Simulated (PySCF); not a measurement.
```yaml
atoms:
  - { symbol: B, position_ang: [-2.2919, 0.1482, 0.9403] }
  - { symbol: P, position_ang: [-0.7787, 0.2107, -0.2844] }
  - { symbol: P, position_ang: [-0.8401, 1.5263, -2.0188] }
  - { symbol: C, position_ang: [-0.3181, -1.3990, -1.0725] }
  - { symbol: C, position_ang: [1.2025, -1.3791, -1.1833] }
  - { symbol: C, position_ang: [1.7127, -0.7797, 0.1223] }
  - { symbol: C, position_ang: [0.9613, 0.5351, 0.3408] }
  - { symbol: C, position_ang: [0.9597, 1.0004, 1.7891] }
  - { symbol: H, position_ang: [-3.1917, -0.2018, 0.2390] }
  - { symbol: H, position_ang: [-1.9784, -0.6549, 1.7588] }
  - { symbol: H, position_ang: [-2.4163, 1.2561, 1.3568] }
  - { symbol: H, position_ang: [-2.2178, 1.3675, -2.1536] }
  - { symbol: H, position_ang: [-0.9967, 2.6497, -1.2069] }
  - { symbol: H, position_ang: [-0.6550, -2.2031, -0.4133] }
  - { symbol: H, position_ang: [-0.8142, -1.5178, -2.0382] }
  - { symbol: H, position_ang: [1.6051, -2.3789, -1.3533] }
  - { symbol: H, position_ang: [1.5014, -0.7395, -2.0180] }
  - { symbol: H, position_ang: [1.4904, -1.4641, 0.9448] }
  - { symbol: H, position_ang: [2.7913, -0.6155, 0.0966] }
  - { symbol: H, position_ang: [1.4026, 1.3179, -0.2916] }
  - { symbol: H, position_ang: [0.4026, 1.9298, 1.8916] }
  - { symbol: H, position_ang: [1.9778, 1.1644, 2.1402] }
  - { symbol: H, position_ang: [0.4866, 0.2542, 2.4237] }
```

Geometry: GFN2-xTB.

Computed with PySCF 2.14.0, PBE0/pcSseg-1, SCF density, gas phase, non-relativistic.

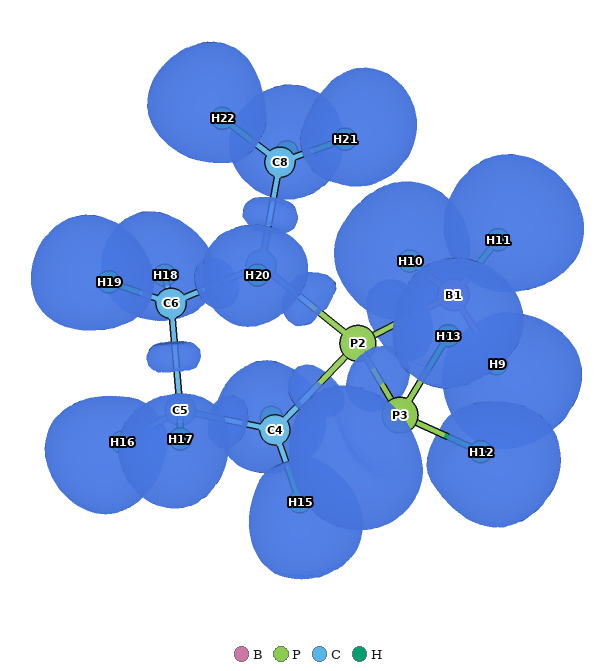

C5H15BP2. Isosurface of the ELF at 0.85 (blue), seen at a tilt. Only the valence region is drawn (cores and ρ < 0.01 e/Å³ removed).

Describe the localisation domains.

At this value the surface marks out one region between bonded B–P atoms (shared pairs), four regions between bonded C–C atoms (shared pairs), two regions between bonded C–P atoms (shared pairs), one region between bonded P–P atoms (shared pairs), 15 regions around hydrogen nuclei and one lobe on P, pointing away from the bonds (lone pairs). Along the contacts the grid gives the following. C–C (1.52 Å): the ELF peaks at about 0.95 between the atoms: localised, covalent bonding. C–P (1.85 Å): the ELF peaks at about 0.95 between the atoms: a shared electron pair.

Time and hardware: the PBE0/pcSseg-1 NMR shielding run behind this (23 atoms in its input) took 58 s of wall time on one thread of Arm Neoverse V1, with a peak memory of 1 GiB. The host was shared with other jobs, which can slow a run.
